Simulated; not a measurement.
# Single-point calculation, with input and output: GaP

The run: single-point calculation of GaP (slab, 2 atoms in the cell). Method and program: DFT, PBE, PAW with the program's default frozen-core files, scalar-relativistic, no spin polarisation.

It belongs to a series of runs on one base structure; here: field of 0.2 V/A along the normal, PAW files. Figures and captions count atoms from 1; the log counts them from 0 in places.

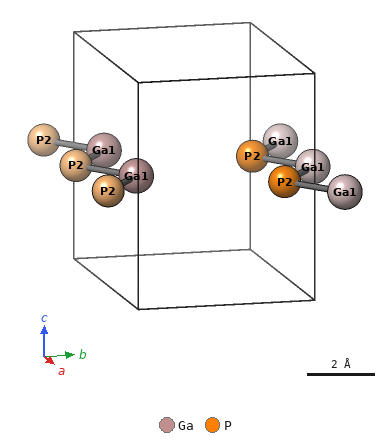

Fig. 1: The structure (ball-and-stick view of the 2 × 1 repeat of the cell, with the vacuum cut short, seen slightly off an axis; neighbours outside the cell are drawn fainter; atoms are numbered from 1 in the order of the input). Near neighbours in the crystal (not all of them lie inside the picture): Ga has 2 P at 2.38 Å; P has 2 Ga at 2.38 Å.

Input file:
```yaml
crystal:
  lattice:
    - [3.8933171705, 0.0, 0.0]
    - [0.0, 5.5059819451, 0.0]
    - [0.0, 0.0, 16.0]
  atoms:
    - { symbol: Ga, position: [0.25, 0.125, 0.5] }
    - { symbol: P, position: [0.75, 0.875, 0.5] }
kpoints:
  mp_grid: { grid: [8, 6, 1] }
scf:
  occupations: { method: fermi_dirac, width: 0.02 }
hamiltonian:
  xc: pbe
  pseudopotentials: { kind: paw }
output:
  forces: true
  stress: true
  eigenvalues: true
efield:
  axis: 3
  amplitude: 0.2
  dipole_correction: true
```

Run on 1 thread of Intel Xeon (Sapphire Rapids), 64 GiB of memory available, shared host.

Launched with:
```bash
dft run input.yaml --threads 1 --pin off --max-ram 3584MiB --backend cpu --events-out ev --progress --plain --runs-dir out
```

The program's output:
```
Engine: dft, x86_64-unknown-linux-gnu
Pseudopotentials: kind: paw
Pseudopotential: Ga, paw, valence charge 13, recommended cutoff 420 eV (normal), Ga.paw
Pseudopotential: P, paw, valence charge 5, recommended cutoff 420 eV (normal), P.paw
Functional definition: PBE
  parameter kappa = 0.804
  parameter beta = 0.06672455060314922
  exchange = pbe_x(kappa = kappa, mu = beta*pi^2/3)
  correlation = pbe_c(beta = beta)
Crystal: 2 atoms, lattice volume = 342.985 Å³
Basis set: ecut = 420 eV, 6731 PW (Γ), exchange–correlation on 54×80×216 points (8 copies of the dense FFT grid, shifted against one another)
Bands: 13, of which v1, the nominal top of the filled ones, is band 9 counted from 1 (8 counted from 0)
Symmetry: 2 space group operations
k-points: 20 of 48 (time reversal used)
Non-local potential: Ga, projectors of the file, l = 0: 2, l = 1: 2, l = 2: 3, l = 3: 1
Non-local potential: P, projectors of the file, l = 0: 2, l = 1: 2, l = 2: 2
PAW form: soft (Blöchl's): semilocal exchange-correlation on the pseudo side does not see the compensation charge
PAW one-centre angular grid: Ga, 590 points (default); XC on 64 Gauss nodes
PAW one-centre angular grid: P, 110 points (default); XC on 64 Gauss nodes
Initial density: superposition of atomic densities (neutral atoms: chi_scale 0, normalization atom, screened)
Initial wavefunctions: pseudopotential atomic-orbital guess
Functional: x = pbe(κ = 0.804, μ = 0.2195149727645171), c = pbe(β = 0.06672455060314922)
SCF iter   1: F=—  HF=-4537.512523 eV  |F-HF|=—  |Δ(HF+E_count)|=         —  Δρ=1.78e-2  dr2=2.91e0  ethr=3.10e-3  p=0.059 e·Å  D=3.12e-2 V/Å  ΔV_dip=-0.50 eV  dr2_dipole=7.00e-6  V_vac-E_F(+/−)=7.08/4.84 eV  ⟨swp⟩=7.2  Hψ=1869  notcnv=0
efield: sawtooth ramp at fractional position 0.9500 (placed from the atoms, in the widest stretch of the axis that holds none; the zero of the levels goes with the place), width 0.1000; the density the first Hamiltonian is built on has a dipole p = 0.059 e·Å; the dipole correction subtracts the counter field D = 3.12e-2 V/Å, which shifts the + side's vacuum level by -0.50 eV against the − side's; the planar-averaged density in the ramp window peaks in size at 3.6e-6 e/Å³
preconditioner: auto → Resta (q_TF=auto, 1.669 Å⁻¹)  ε∞=1.4  [insulator: Δε(μ)=0.393 eV  Ē_g=13.107 eV  σ=0.020 eV  W_gap=1.00  n_scr=28 (ndim 8)  ℏωp=8.5 eV  f_vac=0.701  D(μ)=0.00/eV (n_scr^D=0)  ε∞_Penn≈1.4  vacuum switching on, ρ_ref=1.2e-2 e/Å³]
SCF iter   2: F=—  HF=-4537.130973 eV  |F-HF|=—  |Δ(HF+E_count)|=   3.82e-1  Δρ=1.33e-2  dr2=1.57e0  ethr=3.10e-3  p=0.061 e·Å  D=3.22e-2 V/Å  ΔV_dip=-0.51 eV  dr2_dipole=9.41e-5  V_vac-E_F(+/−)=6.06/3.84 eV  ⟨swp⟩=3.3  Hψ=765  notcnv=0
preconditioner: auto → LDOS  [insulator: Δε(μ)=0.052 eV  Ē_g=13.638 eV  σ=0.020 eV  W_gap=0.57  n_scr=28 (ndim 8)  ℏωp=8.5 eV  f_vac=0.715  D(μ)=3.93/eV (n_scr^D=16)  ε∞_Penn≈1.4  β→1.0]
SCF iter   3: F=—  HF=-4536.832829 eV  |F-HF|=—  |Δ(HF+E_count)|=   2.98e-1  Δρ=2.56e-3  dr2=3.18e-2  ethr=3.10e-3  p=0.063 e·Å  D=3.30e-2 V/Å  ΔV_dip=-0.53 eV  dr2_dipole=2.47e-6  V_vac-E_F(+/−)=6.25/4.04 eV  ⟨swp⟩=3.6  Hψ=580  notcnv=0
SCF iter   4: F=—  HF=-4536.832266 eV  |F-HF|=—  |Δ(HF+E_count)|=   5.63e-4  Δρ=8.31e-4  dr2=2.85e-3  ethr=1.77e-4  p=0.063 e·Å  D=3.35e-2 V/Å  ΔV_dip=-0.54 eV  dr2_dipole=2.90e-6  V_vac-E_F(+/−)=6.15/3.94 eV  ⟨swp⟩=2.9  Hψ=609  notcnv=0
SCF iter   5: F=—  HF=-4536.832656 eV  |F-HF|=—  |Δ(HF+E_count)|=   3.90e-4  Δρ=4.05e-4  dr2=4.32e-4  ethr=1.58e-5  p=0.064 e·Å  D=3.39e-2 V/Å  ΔV_dip=-0.54 eV  dr2_dipole=7.79e-8  V_vac-E_F(+/−)=6.10/3.90 eV  ⟨swp⟩=2.2  Hψ=524  notcnv=0
SCF iter   6: F=—  HF=-4536.832627 eV  |F-HF|=—  |Δ(HF+E_count)|=   2.86e-5  Δρ=1.52e-4  dr2=1.17e-4  ethr=2.40e-6  p=0.064 e·Å  D=3.40e-2 V/Å  ΔV_dip=-0.54 eV  dr2_dipole=3.98e-8  V_vac-E_F(+/−)=6.10/3.89 eV  ⟨swp⟩=2.0  Hψ=520  notcnv=0
SCF iter   7: F=—  HF=-4536.832674 eV  |F-HF|=—  |Δ(HF+E_count)|=   4.62e-5  Δρ=4.34e-5  dr2=1.06e-5  ethr=6.50e-7  p=0.064 e·Å  D=3.40e-2 V/Å  ΔV_dip=-0.54 eV  dr2_dipole=4.20e-8  V_vac-E_F(+/−)=6.09/3.89 eV  ⟨swp⟩=3.0  Hψ=501  notcnv=0
SCF iter   8: F=—  HF=-4536.832692 eV  |F-HF|=—  |Δ(HF+E_count)|=   1.82e-5  Δρ=9.63e-6  dr2=6.90e-7  ethr=5.91e-8  p=0.065 e·Å  D=3.41e-2 V/Å  ΔV_dip=-0.55 eV  dr2_dipole=1.30e-8  V_vac-E_F(+/−)=6.09/3.89 eV  ⟨swp⟩=2.0  Hψ=496  notcnv=0
SCF iter   9: F=-4536.832692 eV  HF=-4536.832692 eV  |F-HF|=4.01e-8  |Δ(HF+E_count)|=   2.42e-7  Δρ=2.29e-6  dr2=3.37e-8  ethr=5.56e-10  p=0.065 e·Å  D=3.41e-2 V/Å  ΔV_dip=-0.55 eV  dr2_dipole=1.04e-9  V_vac-E_F(+/−)=6.09/3.89 eV  ⟨swp⟩=8.4  Hψ=1397  notcnv=0
SCF 1 converged in 9 iterations: F = -4536.832692 eV  dr2 = 3.37e-8
  greatest PAW one-centre occupation: 0.995 electrons in one spin orbital (limit 2), on the Ga atom at site 0 (counted from 0), in its partial waves of l = 2
SCF converged after 9 iterations
Free energy (F): -4536.832692 eV
Harris-Foulkes:  -4536.832692 eV  (|F-HF|=4.01e-8)
Internal energy: -4536.829906 eV  (E = F + TS)
E sigma→0 (E₀):  -4536.831299 eV
Entropy (-TS):   -0.002786 eV (-1.393 meV/atom)
Fermi energy:    -3.558473 eV
Dipole field:    D = 0.034108 V/Å  (p = 0.064651 e·Å, saw-weighted, corrected)
Work function:   not extracted (applied field tilts the vacuum); planar V_es + V_field profile in the machine report
Levels:          The Fermi level and band energies are counted from a zero that moves with the ramp; work functions are not
--- Per-component energies (eV) ---
  E_band       = -243.797155
  E_kinetic    = 178.518112
  E_local      = -5478.949229  (includes V_loc(G=0)·N_el)
  E_nonlocal   = 456.417861
  E_hartree    = 2563.492986
  E_xc         = -126.353463
  E_vxc        = -112.665844  (∫ρ·V_xc dr)
  E_paw        = -2555.343135  (= ΣΔE_a)
  E_vpaw       = -414.088613  (= ΣTr[D̂ρ^β])
  E_aug_tail   = -0.000107  (compensation charges beyond the density's cutoff)
  E_efield     = -0.011828  (sawtooth field / dipole correction)
  E_vefield    = -0.010725  (∫n·V_field dr)
  E_ewald      = 425.398898
  E_smearing   = -0.002786  (= −TS)
  E_closure    = -0.000000  (closes the sum)
  Σ components = -4536.832692   (vs F -4536.832692, Δ=0.00e0)
--- Forces (eV/Å), atoms counted from 1 ---
  atom   1  Ga     0.00000000    -1.77717293     0.03090009
  atom   2  P      0.00000000     1.77723127    -0.03091799
  max |Σ_I F_I| component: 5.83e-5 eV/Å
--- Stress (GPa, compression-positive) ---
       -1.069662       0.000000       0.000000
        0.000000      -1.377099       0.000001
        0.000000       0.000002      -0.000019
  P = ⅓ Tr σ = -0.8156 GPa (-8.156 kbar)
--- Band table (eV; the first three rows and the last of 20) ---
  k-point 0: bands = ["-18.3441", "-18.3230", "-18.2809", "-18.2453", "-18.2047", "-13.5109", "-7.0717", "-4.7355", "-4.4561", "-3.3386", "-0.2136", "0.0708", "0.5904"]
  k-point 1: bands = ["-18.3438", "-18.3231", "-18.2809", "-18.2453", "-18.2047", "-13.4990", "-7.2237", "-4.7048", "-4.4460", "-3.0280", "-0.2448", "-0.1114", "0.6995"]
  k-point 2: bands = ["-18.3434", "-18.3231", "-18.2810", "-18.2453", "-18.2047", "-13.4750", "-7.4871", "-4.6400", "-4.4254", "-2.3691", "-0.4550", "-0.3777", "1.0665"]
  k-point 19: bands = ["-18.3336", "-18.3303", "-18.3215", "-18.2160", "-18.1854", "-12.3674", "-9.2807", "-5.2071", "-4.0918", "-3.4835", "-1.1330", "2.5855", "2.9619"]
```

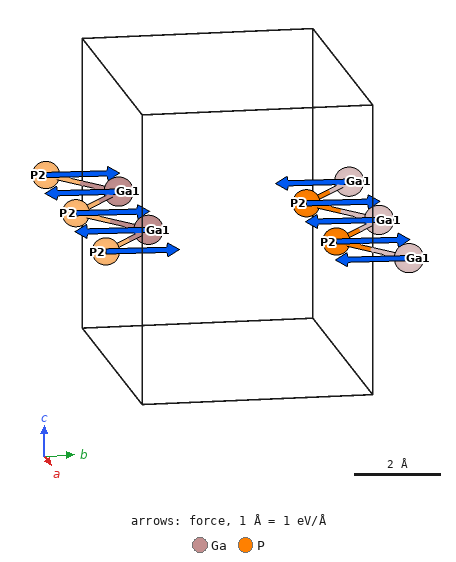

Fig. 2: Forces on the atoms as blue arrows (ball-and-stick view of the 2 × 1 repeat of the cell, with the vacuum cut short, seen slightly off an axis; neighbours outside the cell are drawn fainter; atoms are numbered from 1 in the order of the input). The largest act on P2 (1.78 eV/Å); Ga1 (1.78 eV/Å). The geometry is not a stationary point of this energy.

Summary:

| quantity | value |
| --- | --- |
| outcome | converged |
| electrons treated | 18 |
| free energy | −4536.8327 eV |
| Fermi energy | −3.558 eV |
| largest force (length of the vector) | 1.778 eV/Å |
| wall time | 8.7 s |
| peak memory | 0.49 GiB |
